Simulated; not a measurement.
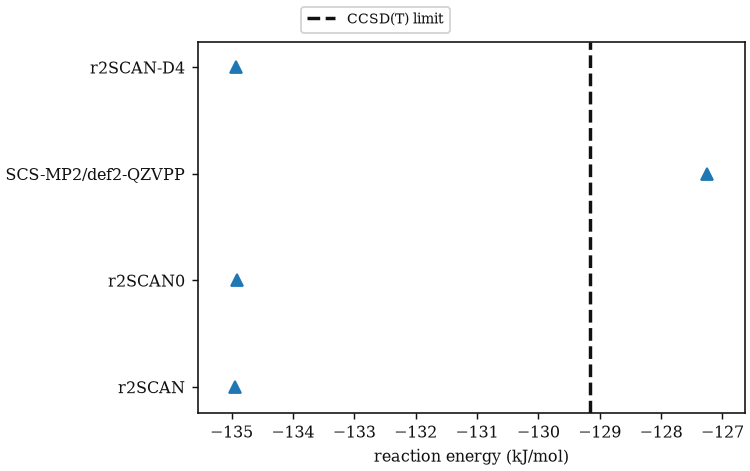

Electronic reaction energy of CH₅FSSi (F[SiH2]CS) → CH₅FSSi (C[SiH](F)S) (SMILES in brackets) at several levels (functionals in def2-TZVPP unless a basis is named), isolated molecules at PBE0-D4 triple-zeta geometries, minima by their frequencies, no zero-point or thermal terms. The line is frozen-core CCSD(T) at the basis limit (MP2 extrapolated from triple and quadruple zeta, plus CCSD(T) less MP2 in a smaller set). No dispersion term is added to r2SCAN0 and r2SCAN. The distance of SCS-MP2/def2-QZVPP to the limit includes basis error.

> What range do the values span, the line included?

From −134.9 kJ/mol (r2SCAN) to −127.2 kJ/mol (SCS-MP2/def2-QZVPP).

> What do zero-point energy and temperature add?

Zero-point change 3.4 kJ/mol; at 298.15 K and 1 bar the CCSD(T) limit plus thermal terms gives an enthalpy of reaction of −124.7 and a free energy of −125.9 kJ/mol (harmonic PBE0-D4 modes, ideal gas).

Caveats: one conformer of each flexible molecule.
